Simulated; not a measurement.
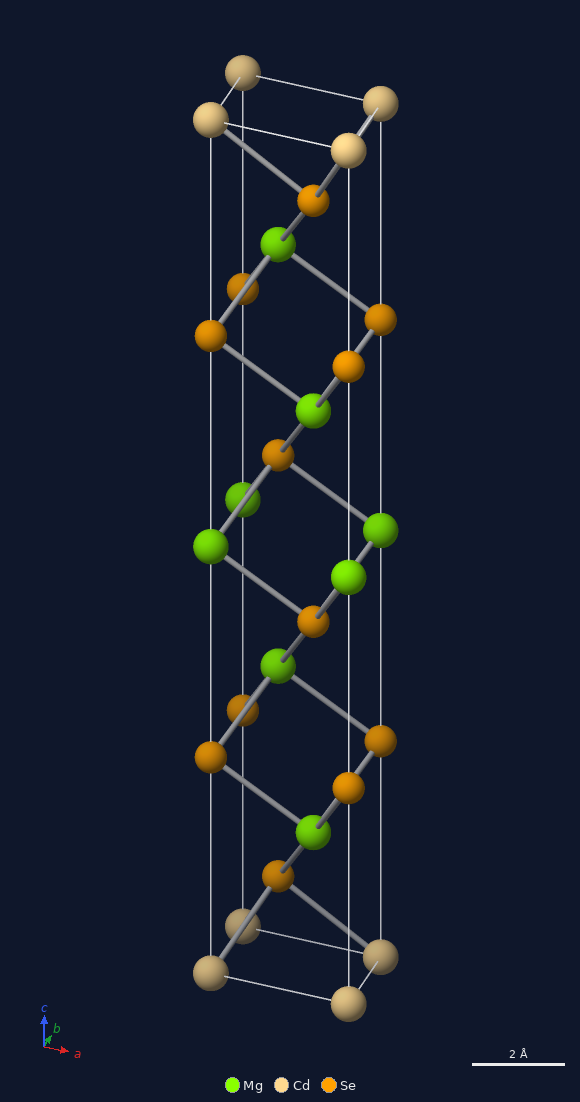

Figure: ball-and-stick view slightly off an axis. Lines trace the edges of the conventional unit cell.

Mg$_{5}$CdSe$_{6}$, space group P-3m1 (No. 164), a = 3.92 Å, b = 3.92 Å, c = 19.24 Å, α = 90.00°, β = 90.00°, γ = 120.00°.

Run with an electronic-structure code, DFT PBE, scalar-relativistic, plane waves, PAW and these settings: a 420 eV plane-wave basis, a 12×12×2 grid in reciprocal space, Gaussian smearing of 0.02 eV, no spin polarisation.

Question: How large a gap does the method give, if there is one?

Answer: A semiconductor at this level, with a gap of 1.10 eV on the k-mesh (the true edges may lie between mesh points, so the gap can be somewhat smaller).

It goes back to a structure type filled with these elements by a generator (whether the compound takes this form wasn't checked). Earlier steps of the study, as a rule a relaxation of our own, may have changed the cell and positions, so they can lie some per cent off the listed ones. A calculation with the program used it as input.

Cost: the run behind this (12 atoms in its input) took 21 s of wall time on 4 threads of Intel Xeon Platinum 8259CL (Skylake/Cascade Lake), with a peak memory of 1.2 GiB. The host was shared, so the time is rough. The program was a development build.
